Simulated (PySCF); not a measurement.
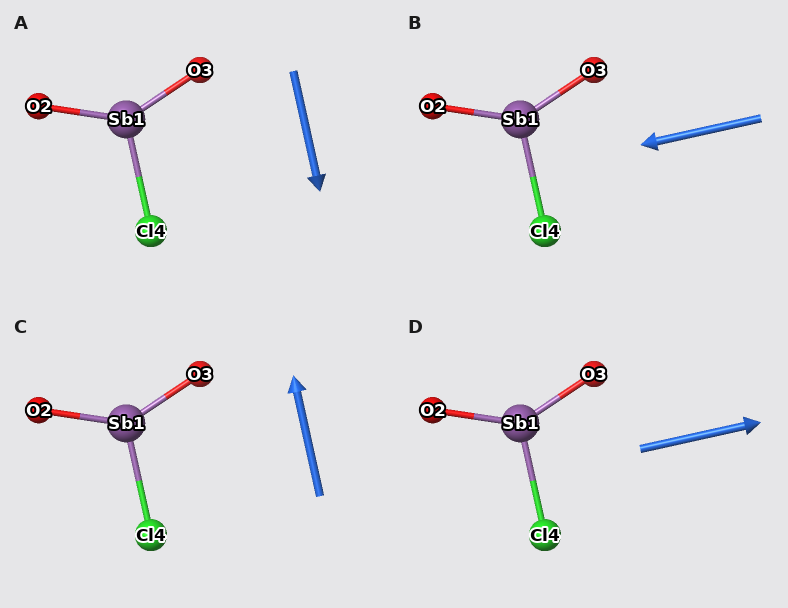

The same molecule four times, each with an arrow. The computed structure is the end point of a PBE0/def2-TZVP with core potentials optimisation. Level of theory: RKS-based PBE0, Sb def2-TZVP with ECP28, O def2-TZVP, Cl def2-TZVP; scalar-relativistic core potentials; density fitting (PySCF 2.14.0).

Which arrow points along the dipole moment, from the negative to the positive end?

Answer. A. The dipole moment is 1.30 D; it points from the side of O2, O3 to the side of Cl4 (the outermost atoms at the two ends).

Time and hardware: the PySCF run behind this (4 atoms in its input) took 42 s on 4 threads (processor not recorded).
